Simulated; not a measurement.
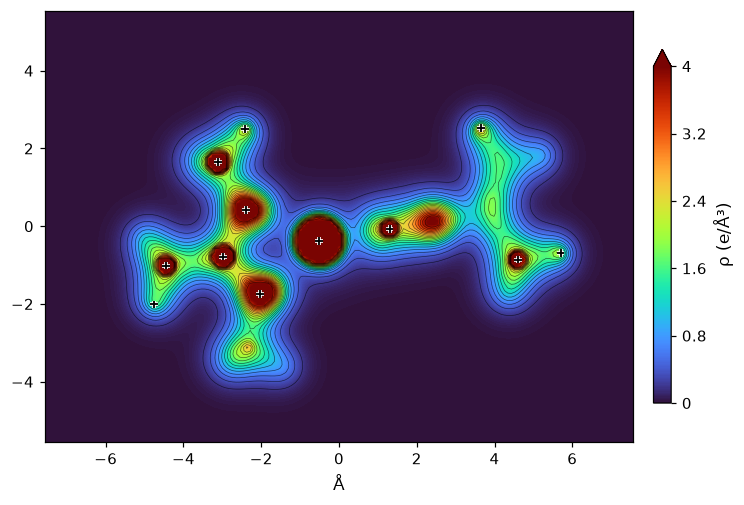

The total electron density on a plane through atoms (crosses mark nuclei in the plane).

Theory: UKS PBE0-D4/def2-TZVP.

Candidates:
A. C$_{11}$H$_{11}$Cl$_{2}$NRu (triplet)
B. C$_{9}$H$_{18}$CuN$_{3}$ (charge +1, doublet)
C. AsH$_{22}$Si$_{11}$ (doublet)

Q: Which system is this?

A: Candidate B: C$_{9}$H$_{18}$CuN$_{3}$ on the plane of atoms Cu1, N2 and C4, which holds Cu, N, C and H. C–C (1.50 Å): ρ at the midpoint is about 1.8 e/Å³. C–Cu (1.85 Å): ρ is about 0.86 e/Å³ halfway.

Cost: 3 timed runs behind this (PBE0-D4/def2-TZVP single point) took 4.4 to 13 s of wall time each, on one NVIDIA H100 GPU, with 2 threads of AMD EPYC 7R13. Shared hosts and GPUs; development build.
